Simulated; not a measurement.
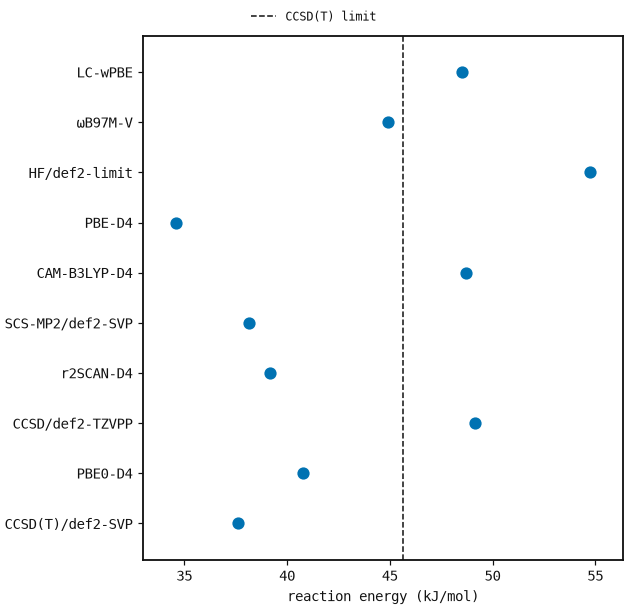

Electronic reaction energy of CH₅BF₂Si (BC(F)[SiH2]F) + HCl (Cl) → CH₃BClF (BC(F)Cl) + SiH₃F (F[SiH3]) (SMILES in brackets) at several levels (functionals in def2-TZVPP unless a basis is named), isolated molecules at PBE0-D4 triple-zeta geometries, minima by their frequencies, no zero-point or thermal terms. The line is frozen-core CCSD(T) at the basis limit (MP2 extrapolated from triple and quadruple zeta, plus CCSD(T) less MP2 in a smaller set). No dispersion term is added to LC-wPBE. The distance of SCS-MP2/def2-SVP, CCSD/def2-TZVPP and CCSD(T)/def2-SVP to the limit includes basis error.

> What do zero-point energy and temperature add?

Zero-point change 6.1 kJ/mol; at 298.15 K and 1 bar the CCSD(T) limit plus thermal terms gives an enthalpy of reaction of 48.0 and a free energy of 48.4 kJ/mol (harmonic PBE0-D4 modes, ideal gas).

> Which level comes closest to the line (CCSD(T) limit), and which misses most?

Closest ωB97M-V (44.9 kJ/mol), against 45.7 kJ/mol; farthest PBE-D4 (34.6 kJ/mol).

Caveats: one conformer of each flexible molecule.
